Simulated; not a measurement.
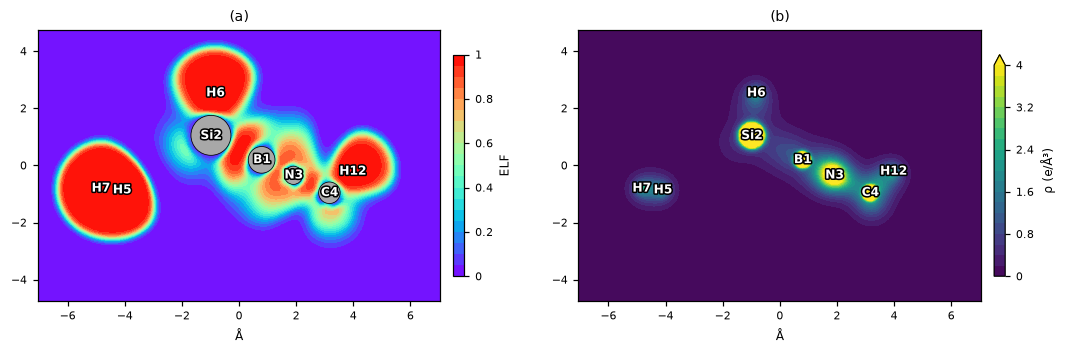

CH6BNSi···H2. (a) electron localisation function; (b) total electron density on the plane of atoms B1, Si2 and H6. Grey discs cover the atomic cores in the ELF map.

The product side of a reaction path; geometry: PBE0-D4/def2-TZVP.

These are results of an electronic-structure code, RKS PBE0-D4/def2-TZVPP, not measurements.

```xyz
12

B    -0.6700    0.1171   -0.0538
Si    0.3544   -0.3168    1.5732
N    -1.3117    0.3895   -1.0768
C    -2.0373    0.6975   -2.2339
H     3.9687   -0.9069    1.5305
H    -0.5530   -0.3737    2.7481
H     4.5607   -1.0463    1.9627
H     1.3901    0.7211    1.8137
H     1.0231   -1.6343    1.4163
H    -1.9304   -0.0891   -2.9876
H    -1.6907    1.6358   -2.6788
H    -3.1040    0.8063   -2.0134
```

Describe what can be read from this map.

Atoms in the plane: B, Si, N, C and H.
Si2···H5 (3.66 Å): the density falls to about 0.01 e/Å³ on the way; the ELF dips to about 0 between them (a weak contact between the two molecules).
B–N (1.24 Å): the density is about 2.5 e/Å³ at the midpoint; the ELF peaks at about 0.85 between the atoms, as expected for a short, strongly polar bond.
C–N (1.40 Å): ρ at the midpoint is about 2.1 e/Å³; the ELF peaks at about 0.95 between the atoms: localised, covalent bonding.
Si–B (1.97 Å): the density is about 0.81 e/Å³ at the midpoint; the ELF peaks at about 1 between the atoms, as expected for localised, covalent bonding.
H–H (0.75 Å): ρ is about 1.8 e/Å³ halfway; the ELF peaks at about 1 between the atoms.

Time and hardware: the PBE0-D4/def2-TZVPP run behind this (12 atoms in its input) needed 4.7 s of wall time on 4 threads of AMD EPYC. Launch command: `dft run in.yaml --threads 4 --pin off --events-out ev --progress --plain --max-ram 9574MiB`. The host was shared with other jobs. The program was a development build.
